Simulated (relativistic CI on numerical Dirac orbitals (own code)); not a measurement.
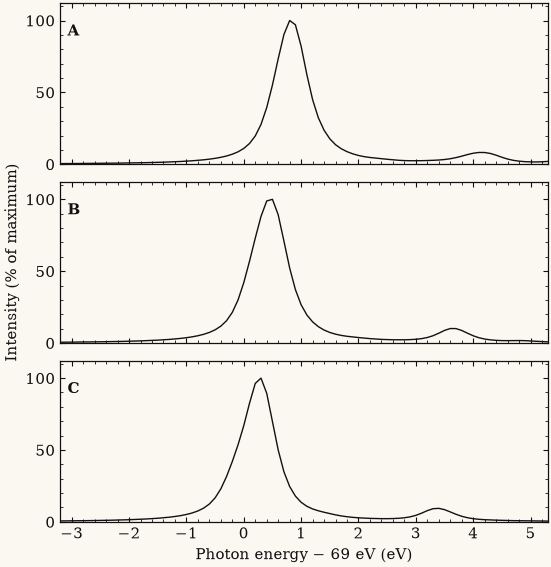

N₆,₇ X-ray absorption of Pt²⁺ (platinum, Z = 78), [Xe] 4f¹⁴ 5d⁸, in 3 environments. Multiplet model: relativistic Dirac–Coulomb–Breit theory, one configuration a step, Slater integrals scaled by 0.9, 300 K, Voigt broadening (Lorentzian 0.45 eV, Gaussian 0.3 eV full widths), computed with a radial Dirac CI code.

(1) a field of Td symmetry with 10Dq = −5,550 cm⁻¹
(2) a field of Td symmetry with 10Dq = −14,800 cm⁻¹
(3) no crystal field (free ion)

### Match the spectra to the environments.

A is (2), maxima at 69.8 eV (100) and 73.1 eV (8); B is (1), maxima at 69.5 eV (100) and 72.6 eV (10); C is (3), maxima at 69.3 eV (100) and 72.4 eV (9) (heights in % of each maximum). The ground-state spin is S = 0.98 in all.

Caveat: free-ion energies, so absolute edge positions are off by a few eV from solids.
